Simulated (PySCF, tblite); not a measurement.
# C3H10B2ClP: geometry, infrared bands and NMR shifts

Wanted: the infrared bands and NMR shifts of C3H10B2ClP (`BPB(Cl)C(C)C`), by calculation.

Programs: tblite 0.8.0 and PySCF 2.14.0, with density-fitted response routines of our own. Each step states its level of theory. These are calculated values for one molecule in the gas phase, unless marked as measured. Atoms are numbered from 0 throughout.

## 1. The starting structure

17 atoms, charge 0, multiplicity 1; geometry from: force field or distance geometry start.

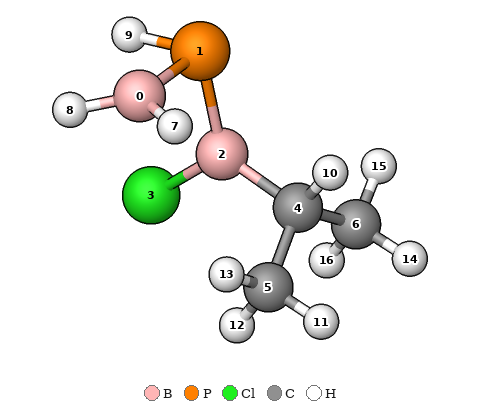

As it starts; boron pink, phosphorus orange, chlorine green, carbon grey, hydrogen white, atoms numbered; sticks join atoms by distance.

## 2. Relaxing the molecule with GFN2-xTB

The job: settings as JSON, then the geometry in Å.

```
{"job": {"kind": "relax", "xc": "GFN2-xTB", "basis": "xTB"}, "charge": 0, "multiplicity": 1}
B      2.920000     0.008300    -0.006600
P      1.880800    -1.604600     0.195000
B      0.234200    -0.787100    -0.335800
Cl    -0.272700    -0.812100    -2.127600
C     -0.661600     0.008900     0.744800
C     -0.752500     1.496500     0.375500
C     -2.056600    -0.604000     0.845000
H      2.862700     0.848600     0.834400
H      3.347400     0.290700    -1.067300
H      2.205000    -2.103100    -1.118600
H     -0.165100    -0.079500     1.725400
H     -1.319500     2.040500     1.162400
H     -1.265200     1.643400    -0.587500
H      0.273900     1.940700     0.318200
H     -2.645500    -0.074600     1.636600
H     -1.986700    -1.677900     1.146000
H     -2.605400    -0.523000    -0.111200
```

Started as:

```sh
$ OMP_NUM_THREADS=1 python probes_run.py task.json out
```

One launch serves the whole session: the jobs run in the order shown.

The program printed:

```text
step      E/eV     max force
  0    -572.85843    1.938
  1    -573.04649    1.603
  2    -573.20482    0.813
  3    -573.23586    0.467
  4    -573.26533    0.338
  5    -573.27350    0.289
  6    -573.28690    0.272
  7    -573.29205    0.217
  8    -573.29904    0.218
  9    -573.30666    0.253
 10    -573.31985    0.348
 11    -573.33582    0.449
 12    -573.35424    0.457
 13    -573.37210    0.342
 14    -573.38549    0.221
 15    -573.39488    0.216
 16    -573.40293    0.261
 17    -573.40808    0.226
 18    -573.41174    0.141
 19    -573.41524    0.143
 20    -573.41948    0.175
 21    -573.42446    0.174
 22    -573.42959    0.187
 23    -573.43425    0.180
 24    -573.43992    0.212
 25    -573.44540    0.278
 26    -573.45343    0.276
 27    -573.45980    0.168
 28    -573.46360    0.102
 29    -573.46602    0.133
 30    -573.46852    0.150
 31    -573.47105    0.146
 32    -573.47318    0.112
 33    -573.47469    0.101
 34    -573.47611    0.108
 35    -573.47781    0.108
 36    -573.48046    0.080
 37    -573.48166    0.074
 38    -573.48267    0.086
 39    -573.48354    0.077
 40    -573.48472    0.070
 41    -573.48575    0.066
 42    -573.48649    0.067
 43    -573.48715    0.071
 44    -573.48813    0.074
 45    -573.48964    0.106
 46    -573.49158    0.110
 47    -573.49343    0.099
 48    -573.49500    0.104
 49    -573.49660    0.082
 50    -573.49836    0.122
 51    -573.50027    0.122
 52    -573.50203    0.096
 53    -573.50345    0.077
 54    -573.50455    0.056
 55    -573.50536    0.061
 56    -573.50599    0.055
 57    -573.50647    0.040
 58    -573.50676    0.032
 59    -573.50696    0.065
 60    -573.50716    0.055
 61    -573.50761    0.040
 62    -573.50791    0.046
 63    -573.50825    0.035
 64    -573.50843    0.030
 65    -573.50860    0.030
 66    -573.50881    0.042
 67    -573.50911    0.045
 68    -573.50947    0.051
 69    -573.50979    0.037
 70    -573.51002    0.043
 71    -573.51018    0.032
 72    -573.51036    0.043
 73    -573.51061    0.053
 74    -573.51092    0.044
 75    -573.51122    0.039
 76    -573.51141    0.028
 77    -573.51153    0.025
 78    -573.51165    0.027
 79    -573.51180    0.030
 80    -573.51197    0.032
 81    -573.51212    0.025
 82    -573.51227    0.026
 83    -573.51244    0.030
 84    -573.51264    0.031
 85    -573.51282    0.031
 86    -573.51295    0.027
 87    -573.51304    0.018
 88    -573.51312    0.017
 89    -573.51318    0.017
 90    -573.51322    0.012
 91    -573.51325    0.010
 92    -573.51327    0.011
 93    -573.51329    0.008
```

Along the way: (not every step is listed)

```csv
step,energy from step 0 (eV),largest force (eV/Å)
0,0.0000,1.9377
1,-0.1881,1.6028
2,-0.3464,0.8125
3,-0.3774,0.4671
4,-0.4069,0.3376
5,-0.4151,0.2887
6,-0.4285,0.2725
7,-0.4336,0.2175
8,-0.4406,0.2182
16,-0.5445,0.2615
24,-0.5815,0.2118
32,-0.6147,0.1125
40,-0.6263,0.0695
48,-0.6366,0.1036
56,-0.6476,0.0552
64,-0.6500,0.0296
72,-0.6519,0.0434
80,-0.6535,0.0320
88,-0.6547,0.0171
89,-0.6548,0.0166
90,-0.6548,0.0120
91,-0.6548,0.0105
92,-0.6548,0.0109
93,-0.6549,0.0083
```

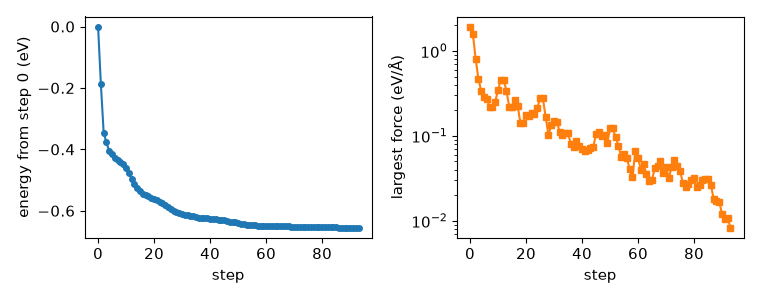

Energy and force, step by step.

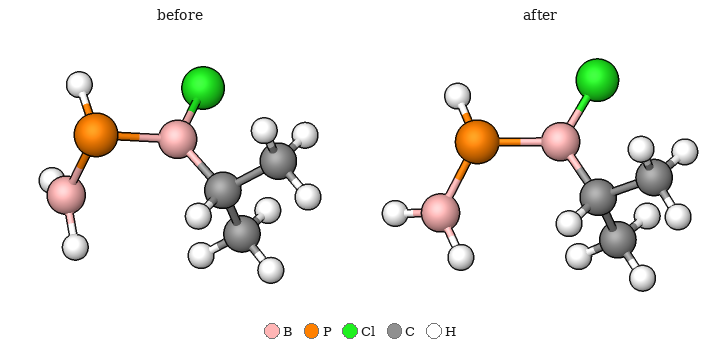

The geometry before (left) and after (right).

Distances of close pairs at the start and the end, largest changes first:

```csv
bond,before (Å),after (Å),change (Å)
B2–Cl3,1.862,1.718,-0.144
B0–P1,1.929,1.806,-0.123
P1–B2,1.913,1.844,-0.069
P1–H9,1.442,1.376,-0.065
C6–H14,1.120,1.088,-0.031
C5–H13,1.120,1.089,-0.031
C6–H15,1.117,1.088,-0.030
C5–H11,1.112,1.088,-0.024
```

The next job starts from the end point, and lists it.

## 3. Harmonic vibrations with GFN2-xTB

The job: settings as JSON, then the geometry in Å.

```
{"job": {"kind": "ir", "xc": "GFN2-xTB", "basis": "xTB"}, "charge": 0, "multiplicity": 1}
B      2.958392     0.045295     0.205897
P      1.870055    -1.245397    -0.436112
B      0.071518    -0.845825    -0.524028
Cl    -0.824234    -1.392773    -1.884707
C     -0.646704    -0.019504     0.639874
C     -0.750220     1.463481     0.240120
C     -2.044009    -0.548825     0.986616
H      2.598536     0.681113     1.118776
H      4.032195     0.175074    -0.233699
H      2.270093    -1.686345    -1.677128
H     -0.035158    -0.064222     1.550677
H     -1.217853     2.035804     1.038782
H     -1.352509     1.572838    -0.659261
H      0.237272     1.878916     0.047394
H     -2.490452     0.048871     1.778933
H     -1.990546    -1.582432     1.321342
H     -2.693373    -0.504040     0.115310
```

The program printed:

```text
mode    cm-1     km/mol
  1      35.4      0.10
  2      61.8      0.85
  3     104.1      0.17
  4     144.6      0.10
  5     164.4      1.65
  6     196.1      3.41
  7     216.9      0.45
  8     242.2      0.60
  9     309.5      6.23
 10     316.9      0.21
 11     421.1      4.71
 12     464.1     25.80
 13     523.8      7.38
 14     559.6     15.11
 15     701.0     13.49
 16     768.6    104.70
 17     807.4    112.60
 18     826.1     32.20
 19     883.2     50.64
 20     908.5     10.46
 21     947.4      4.94
 22     981.5     89.81
 23     993.2     16.37
 24    1088.5     12.20
 25    1112.0      5.68
 26    1155.2     85.95
 27    1175.7      8.16
 28    1288.7      4.45
 29    1309.5      3.11
 30    1401.7      4.25
 31    1417.9      1.00
 32    1496.6      0.60
 33    1498.7      1.40
 34    1506.2      7.25
 35    1508.2      4.25
 36    2388.8     76.21
 37    2635.6     96.41
 38    2681.3     91.68
 39    2904.5     34.15
 40    3018.6      6.63
 41    3022.9     48.64
 42    3023.1     62.66
 43    3031.1      0.75
 44    3034.6     47.55
 45    3039.0     33.96
```

Which atoms move in the most intense modes:

```csv
cm⁻¹,km/mol,atoms
769,104.7,"H7 38 %, H8 35 %, B0 24 %"
807,112.6,"B2 52 %, H9 12 %, B0 10 %"
982,89.8,"B2 33 %, H13 18 %, H11 17 %, C5 11 %"
1155,86.0,"H7 41 %, H8 39 %, B0 17 %"
2389,76.2,H9 97 %
2636,96.4,"H7 62 %, H8 33 %"
2681,91.7,"H8 59 %, H7 30 %, B0 11 %"
3023,62.7,"H11 44 %, H14 24 %, H13 12 %, H12 11 %"
```

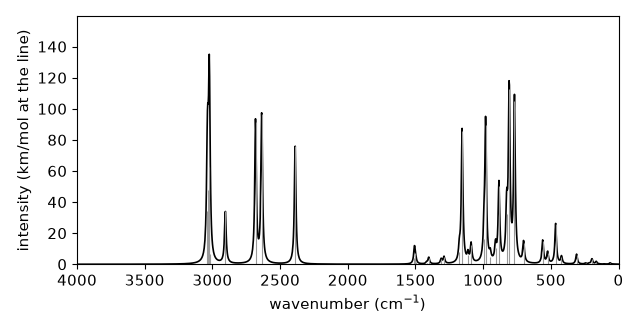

The infrared spectrum from these modes, unscaled. Lines are broadened to a width of 14 cm⁻¹ (Lorentzian).

## 4. Nuclear shieldings: PBE0/pcSseg-1

Settings changed since step 3:

```diff
@@ -1,2 +1,2 @@
-{"job": {"kind": "ir", "xc": "GFN2-xTB", "basis": "xTB"}, "charge": 0, "multiplicity": 1}
+{"job": {"kind": "nmr", "xc": "PBE0", "basis": "pcSseg-1"}, "charge": 0, "multiplicity": 1}
 B      2.958392     0.045295     0.205897
```

Level: GIAO PBE0/pcSseg-1 NMR shielding, non-relativistic, gas phase.

The program printed:

```text
coarse grid: 14880 points
cycle   1  E = -970.9865590430  dE =  5.868e-01  |g| = 3.793e-01  |ddm| = 3.557e+00
cycle   2  E = -970.9782633777  dE =  8.296e-03  |g| = 4.305e-01  |ddm| = 7.701e-01
cycle   3  E = -971.0283957788  dE = -5.013e-02  |g| = 4.256e-02  |ddm| = 4.308e-01
cycle   4  E = -971.0288310786  dE = -4.353e-04  |g| = 1.803e-02  |ddm| = 7.379e-02
cycle   5  E = -971.0289102902  dE = -7.921e-05  |g| = 4.247e-03  |ddm| = 2.393e-02
cycle   6  E = -971.0289150742  dE = -4.784e-06  |g| = 1.771e-03  |ddm| = 6.416e-03
final grid: 133432 points
cycle   7  E = -971.0673845927  dE = -5.000e-05  |g| = 8.701e-03  |ddm| = 3.245e-02
cycle   8  E = -971.0673737290  dE =  1.086e-05  |g| = 1.064e-02  |ddm| = 1.831e-02
cycle   9  E = -971.0674042812  dE = -3.055e-05  |g| = 9.834e-04  |ddm| = 1.117e-02
cycle  10  E = -971.0674044943  dE = -2.131e-07  |g| = 2.929e-04  |ddm| = 1.363e-03
cycle  11  E = -971.0674045177  dE = -2.341e-08  |g| = 6.807e-05  |ddm| = 3.664e-04
cycle  12  E = -971.0674045190  dE = -1.291e-09  |g| = 2.216e-05  |ddm| = 1.104e-04
cycle  13  E = -971.0674045191  dE = -1.335e-10  |g| = 5.308e-06  |ddm| = 2.583e-05
converged SCF energy = -971.0674045191

GIAO shielding tensors (ppm)
atom      isotropic    diamagn.    paramagn.     s11        s22        s33       span
  0 B       30.879     197.415    -166.537    -57.405      2.755    147.286    204.690
  1 P      343.672     971.358    -627.687    167.171    406.541    457.304    290.132
  2 B       25.922     192.821    -166.899    -45.619     22.622    100.762    146.381
  3 Cl     708.161    1149.726    -441.565    435.060    646.136   1043.289    608.229
  4 C      157.984     248.700     -90.715    139.496    161.197    173.260     33.764
  5 C      163.636     249.374     -85.737    146.955    157.560    186.395     39.440
  6 C      166.441     246.489     -80.048    152.336    161.343    185.644     33.307
  7 H       23.945      30.992      -7.047     15.853     26.613     29.368     13.515
  8 H       23.812      29.012      -5.200     16.937     26.731     27.768     10.831
  9 H       27.027      31.388      -4.362     22.478     26.592     32.010      9.532
 10 H       29.252      33.875      -4.623     25.779     28.145     33.832      8.053
 11 H       30.553      30.928      -0.375     26.659     27.712     37.288     10.629
 12 H       30.841      31.491      -0.650     26.756     30.160     35.606      8.850
 13 H       30.737      32.052      -1.315     25.750     29.528     36.934     11.184
 14 H       30.694      29.650       1.044     26.130     28.417     37.536     11.405
 15 H       30.614      29.506       1.108     26.187     28.002     37.654     11.467
 16 H       30.290      30.419      -0.129     25.825     30.422     34.622      8.797
```

It took 58 s on 1 thread of Arm Neoverse N1, shared host; peak memory 0.83 GiB.

The references, computed at this level on geometries of the same kind, shield at (ppm): ¹H TMS 31.72, ¹³C TMS 186.9, ³¹P H3PO4 318.4, ¹¹B BF3·OEt2 100.1, ³⁵Cl HCl 950. Their shielding less the atom's gives the shift. The references are single molecules in the gas phase, so shifts against H2O, NH3, PH3, H3PO4 or CFCl3 are not on the usual liquid scales and can be off by tens of ppm. Atoms listed in one row are averaged.

```csv
atoms,environment,σ (ppm),δ (ppm),δ scaled to CDCl3
C4,sp3 CH bonded to B,158.0,28.9,26.3
"C5, C6",methyl carbon,165.0,21.9,19.4
"H7, H8",hydrogen on a boron bonded to P,23.88,7.84,–
H9,hydrogen on a phosphorus bonded to 2 B,27.03,4.69,–
H10,hydrogen on an sp3 CH bonded to B,29.25,2.46,2.43
"H11, H12, H13, H14, H15, H16",hydrogen on a methyl carbon,30.62,1.10,1.14
B2,"boron bonded to C, Cl, P",25.9,74.1,–
B0,"boron bonded to P, 2 H",30.9,69.2,–
P1,"phosphorus bonded to 2 B, H",343.7,-25.3,–
Cl3,chlorine bonded to B,708,242,–
```

The scaled column applies a straight-line fit of computed shieldings to shifts measured in CDCl3, with any fitted terms for Cl, Br or S neighbours (root-mean-square error 0.16 ppm for H, 1.9 ppm for C).

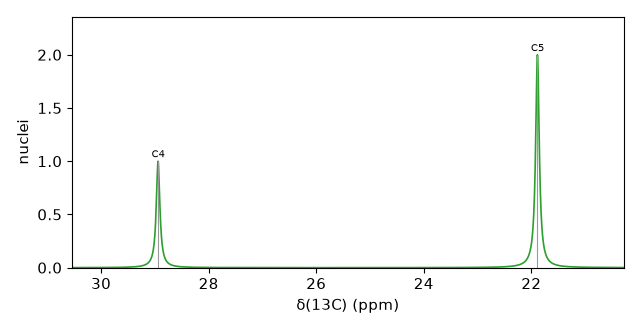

¹³C lines at the computed shifts, without couplings. Lines are broadened to a width of 0.08 ppm (Lorentzian).

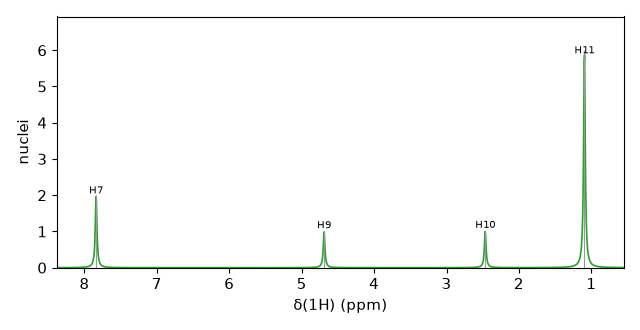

¹H lines at the computed shifts, without couplings. Lines are broadened to a width of 0.03 ppm (Lorentzian).

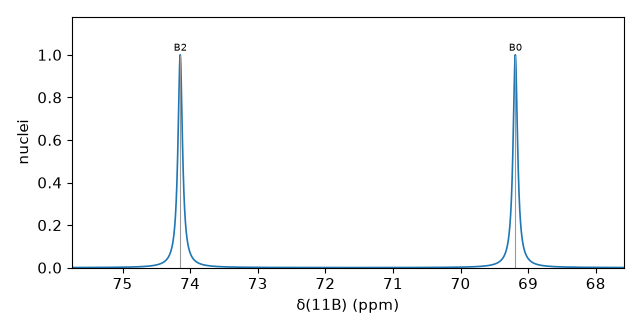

¹¹B lines at the computed shifts, without couplings. Lines are broadened to a width of 0.08 ppm (Lorentzian).

The run also stored atomic charges by several schemes (e):

```csv
atoms,Mulliken,IAO,Hirshfeld,ESP fit
B0,-0.07,-0.26,0.05,0.12
P1,-0.13,0.30,0.04,-0.23
B2,0.35,-0.01,0.12,0.07
Cl3,-0.18,-0.04,-0.04,-0.10
C4,-0.52,-0.23,-0.09,0.40
"C5, C6",-0.23,-0.41,-0.12,-0.55
```

ESP fit charges:

B0 0.12; P1 -0.23; B2 0.07; Cl3 -0.10; C4 0.40; C5 -0.52; C6 -0.59; H7 -0.06; H8 -0.04; H9 0.13; H10 0.00; H11 0.13; H12 0.13; H13 0.13; H14 0.15; H15 0.14; H16 0.14

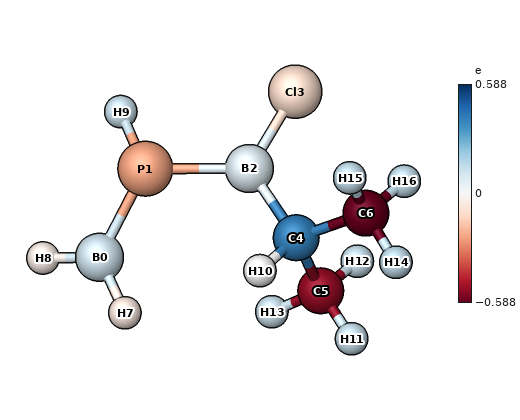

ESP fit charges, as colours on the atoms.

Mayer bond orders: B0–P1 1.28, P1–B2 1.14, B2–Cl3 1.17, B2–C4 0.94, C4–C5 1.02, C4–C6 1.04.

## 5. What came out

| quantity | value |
| --- | --- |
| strongest single infrared mode (GFN2-xTB) | 807 cm⁻¹, 113 km/mol |
| zero-point energy (GFN2-xTB) | 80.5 kcal/mol |
| ¹³C shifts against TMS (PBE0/pcSseg-1, means over atoms taken as alike) | 28.9, 21.9 ppm |
| ¹H shifts against TMS (PBE0/pcSseg-1, means over atoms taken as alike) | 7.84, 4.69, 2.46, 1.10 ppm |
| ¹¹B shifts against BF3·OEt2 (PBE0/pcSseg-1) | 74.1, 69.2 ppm |
| ³¹P shifts against H3PO4 (PBE0/pcSseg-1) | -25.3 ppm |
| ³⁵Cl shifts against HCl (PBE0/pcSseg-1) | 242 ppm |

In words: Relaxing lowered the energy by 0.655 eV in 93 steps; the close pair that moved most is B2–Cl3, from 1.862 to 1.718 Å. All 45 modes are real, so the xTB geometry is a minimum. The strongest single mode, at 807 cm⁻¹, moves mainly B2. GFN2-xTB is a fitted tight-binding method: band positions and strengths are rough. Its intensities can rank the bands wrongly. At PBE0/pcSseg-1: The widest tensor belongs to Cl3: span 608 ppm, with a paramagnetic part of -442 ppm.
